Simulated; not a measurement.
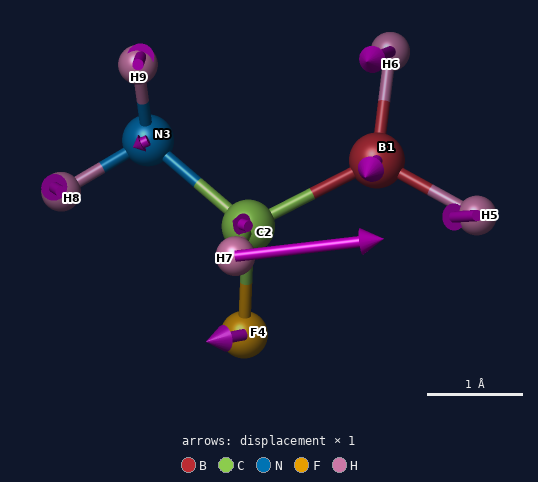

This is a relaxation of CH5BFN (coarse preliminary run). The starting structure is drawn; purple arrows show the displacements, at their true length. The two geometries are superimposed by the best rigid fit.

The picture is a ball-and-stick view, seen face on.

The start comes from a force field.

Computed with RKS PBE-D4/def2-SVP. Settings: force threshold 0.03 eV/Å; at most 200 steps.

Which element moves most?

Hydrogen: up to 1.59 Å, against 0.50 Å for fluorine.

What did the optimiser do to the structure, and how much energy did it gain?

After 29 geometry steps the energy has fallen by 119.0 kJ/mol. The largest force component goes from 1.9 to 0.014 eV/Å. H7 moves most after the best rigid fit: 1.59 Å. By element the largest moves are H 1.59 Å, F 0.50 Å, B 0.50 Å, C 0.27 Å, N 0.18 Å. Among the contacts that change: C2–H7 1.142 → 2.228 Å, B1–H7 2.179 → 1.238 Å, C2–N3 1.450 → 1.325 Å, N3–H9 1.110 → 1.021 Å. New bonds form: B1–H7 (2.18 → 1.24 Å). Bonds break: C2–H7 (1.14 → 2.23 Å). Among the angles between lasting bonds that change: H8–N3–H9 102.0° → 119.9°, B1–C2–N3 109.6° → 127.0°, C2–N3–H8 106.1° → 122.4°.

Timing: the run behind this (9 atoms in its input) took 43 s (wall time) on 2 threads of Arm Neoverse V1. Launch command: `dft run in.yaml --threads 2 --pin off --events-out ev --progress --plain --max-ram 4352MiB`. The host was shared with other jobs. The program was a development build.
